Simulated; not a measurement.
CH6OSiSn

Input file:

```
crystal:
  periodic: [false, false, false]
  atoms:
    - {symbol: C, position_ang: [-0.278232, 0.821300, -0.582039]}
    - {symbol: O, position_ang: [-2.683825, -3.530192, -0.714826]}
    - {symbol: Si, position_ang: [-1.532298, -2.320178, -1.019548]}
    - {symbol: Sn, position_ang: [-2.007293, -0.148382, 0.454353]}
    - {symbol: H, position_ang: [-0.555482, 0.985977, -1.645983]}
    - {symbol: H, position_ang: [-0.028313, 1.797269, -0.123484]}
    - {symbol: H, position_ang: [0.619057, 0.167993, -0.574874]}
    - {symbol: H, position_ang: [-2.552589, -4.345802, -1.230402]}
    - {symbol: H, position_ang: [-0.124698, -2.828516, -0.732432]}
    - {symbol: H, position_ang: [-1.502382, -1.966243, -2.500627]}
basis:
  gaussian:
    orbitals: def2-TZVPD
hamiltonian:
  xc: {name: PBE0}
output:
  forces: true
  orbitals: {seedname: orbitals}
```

Command:

```sh
dft run input.yaml --threads 2 --pin off --max-ram 4350MiB --events-out events.jsonl --progress --plain --runs-dir runs
```

Geometry: PBE-D3(BJ)/def2-SVP; core potentials replace the inner electrons of Sn.

These are results of isolated molecule in a Gaussian basis; Kohn-Sham density functional theory, functional PBE0, not measurements.

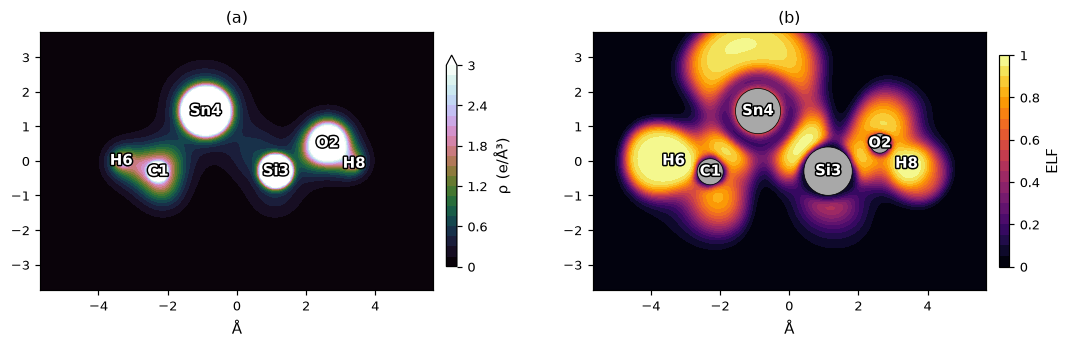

Figure 1. (a) electron density; (b) ELF on the plane of atoms O2, Si3 and Sn4. Grey discs cover the atomic cores in the ELF map.

### Read the bonding off the picture.

- The plane passes through C, O, Si, Sn and H nuclei.
- Si–O (1.70 Å): ρ is about 1.1 e/Å³ halfway; the ELF peaks at about 0.85 between the atoms, as expected for a shared but strongly polarised pair.
- C–Sn (2.24 Å): ρ at the midpoint is about 0.61 e/Å³; the ELF peaks at about 0.90 in the valence shell of C, 0.8 Å from its nucleus, and drops to about 0.20 between the two atoms.
- Si–Sn (2.67 Å): the density is about 0.46 e/Å³ at the midpoint; the ELF peaks at about 0.95 between the atoms, as expected for a shared electron pair.
- O–H (0.97 Å): ρ at the midpoint is about 3.6 e/Å³; the ELF climbs to about 1 towards the hydrogen, as it does in any bond to H (a covalent bond by its length).
- C–H (1.11 Å): ρ at the midpoint is about 1.9 e/Å³; the ELF climbs to about 1 towards the hydrogen; a covalent bond by its length.
- The ELF also peaks beside O2, away from the bonds: lone-pair regions.

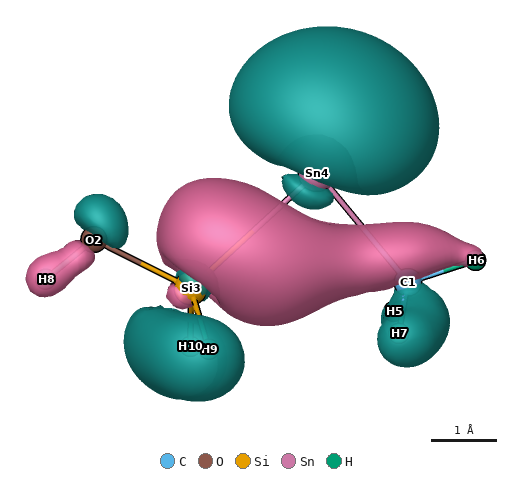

Figure 2. One frontier orbital at ±0.08 Å⁻³ᐟ² (teal and pink are the two phases), seen at a tilt.

### Which orbital is it: HOMO or LUMO?

The HOMO, at −6.07 eV. It lies mainly on Sn4 (about 60 %), Si3 (about 25 %) and C1 (about 5 %).

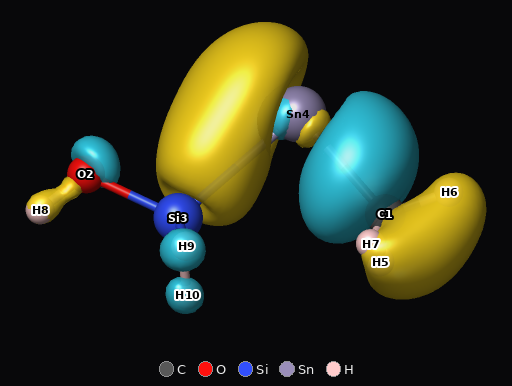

Figure 3. The HOMO−1 at ±0.1 Å⁻³ᐟ² (yellow and cyan are the two phases), seen at a tilt.

### Where does this orbital lie, and at what energy?

It lies mainly on Sn4 (about 35 %), C1 (about 35 %) and Si3 (about 15 %). Its energy is −7.26 eV.

The run behind this (10 atoms in its input) took 9.3 s of wall time on 2 threads of Arm Neoverse V2. The host was shared with other jobs. The program was a development build.
